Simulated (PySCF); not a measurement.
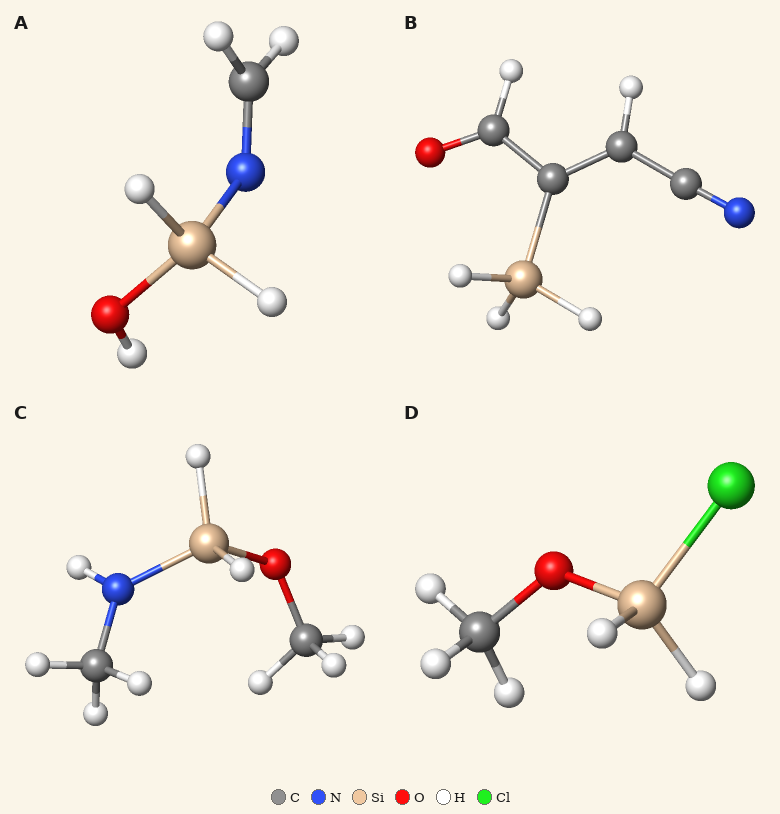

Source: calculation with PySCF.

Question: Which panel belongs to which SMILES?
(1) C=N[SiH2]O
(2) N#C/C=C(\[SiH3])C=O
(3) CO[SiH2]Cl
(4) CN[SiH2]OC

Answer: A is (1), B is (2), C is (4), D is (3).

Cost: 4 timed runs behind this (inputs of 9 to 14 atoms) took 26 s to 1.8 min of wall time each, on one thread of Arm Neoverse V1. The hosts were shared with other jobs, which can slow a run.
